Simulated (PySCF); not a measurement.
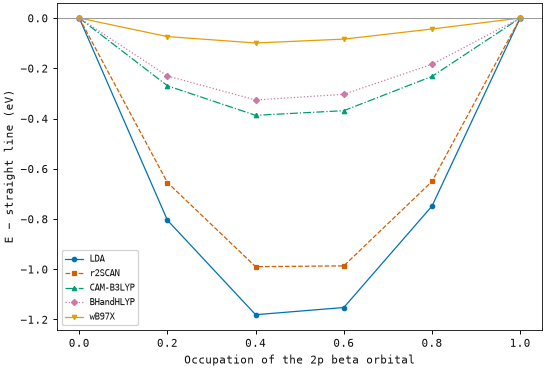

One 2p beta orbital of O⁻ ([He] 2s² 2p⁵) is emptied in steps. The plot gives the energy less the straight line between the integer ends. PySCF, aug-cc-pVDZ, non-relativistic, unrestricted single determinants, no spin-orbit coupling.

> What do the curves say about each method?

LDA: convex (delocalisation error), largest departure −1.2 eV, removal energy 2.037 eV; r2SCAN: convex (delocalisation error), largest departure −0.99 eV, removal energy 1.516 eV; CAM-B3LYP: convex (delocalisation error), largest departure −0.39 eV, removal energy 1.648 eV; BHandHLYP: convex (delocalisation error), largest departure −0.33 eV, removal energy 1.123 eV; wB97X: convex (delocalisation error), largest departure −0.099 eV, removal energy 1.514 eV. The measured removal energy is 1.461 eV. The exact energy is a straight line between whole electron numbers.

Run times: 5 timed runs behind this needed 0.56 to 1.6 s of wall time each (median 0.69 s), on one thread of Intel Xeon Platinum 8488C. The hosts were shared, so the times are rough.
